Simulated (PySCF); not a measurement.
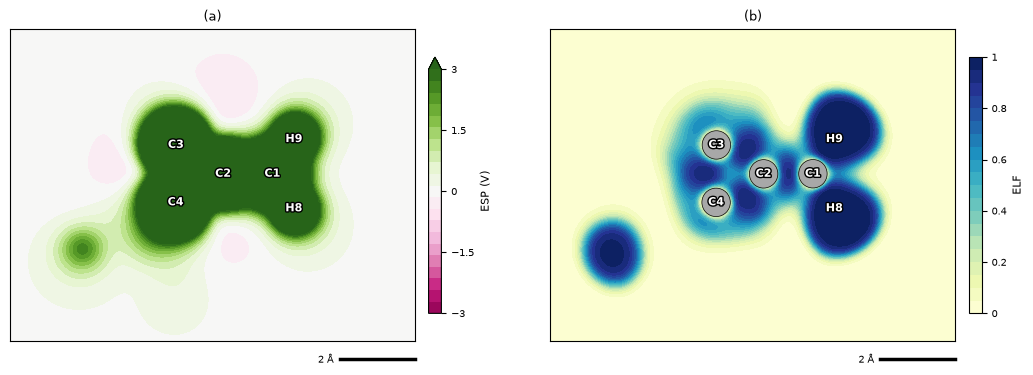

*C7H12. (a) molecular electrostatic potential; (b) ELF on the plane of atoms C3, C2 and C4. Grey discs cover the atomic cores in the ELF map.*

Geometry: GFN2-xTB.

Computed with PBE0/pcSseg-1, SCF density, gas phase, non-relativistic in PySCF 2.14.0.

```xyz
19

C     1.5061   -2.3064    0.2487
C     1.1089   -1.0964   -0.0476
C     1.2739    0.1069   -0.8718
C     0.1863    0.0219    0.1906
C     0.3709    0.8370    1.4539
C    -1.2502   -0.1286   -0.2819
C    -1.8351    1.1774   -0.8121
H     1.0219   -2.8863    1.0188
H     2.3332   -2.7759   -0.2613
H     2.1255    0.7476   -0.6885
H     0.9846    0.0628   -1.9128
H     0.0825    1.8744    1.2941
H     1.4120    0.8150    1.7681
H    -0.2374    0.4281    2.2591
H    -1.8613   -0.4942    0.5474
H    -1.2827   -0.8826   -1.0721
H    -1.8786    1.9301   -0.0294
H    -2.8442    1.0150   -1.1839
H    -1.2262    1.5631   -1.6268
```

Q: Interpret the plot.

A: Atoms in the plane: C and H. C–C (1.31 Å): the ELF peaks at about 0.90 between the atoms: a multiple bond. C–H (1.08 Å): the ELF climbs to about 1 towards the hydrogen, as it does in any bond to H; a covalent bond by its length. C–C (1.47 Å): the ELF peaks at about 0.90 between the atoms, as expected for localised, covalent bonding. C–C (1.52 Å): the ELF peaks at about 0.85 between the atoms (a covalent bond). Outside the dense part of the molecule the potential is most negative (−0.4 V) near C3.

Timing: the PBE0/pcSseg-1 NMR shielding run behind this (19 atoms in its input) needed 31 s of wall time on one thread of Arm Neoverse V1, with a peak memory of 0.82 GiB. The host was shared with other jobs, which can slow a run.
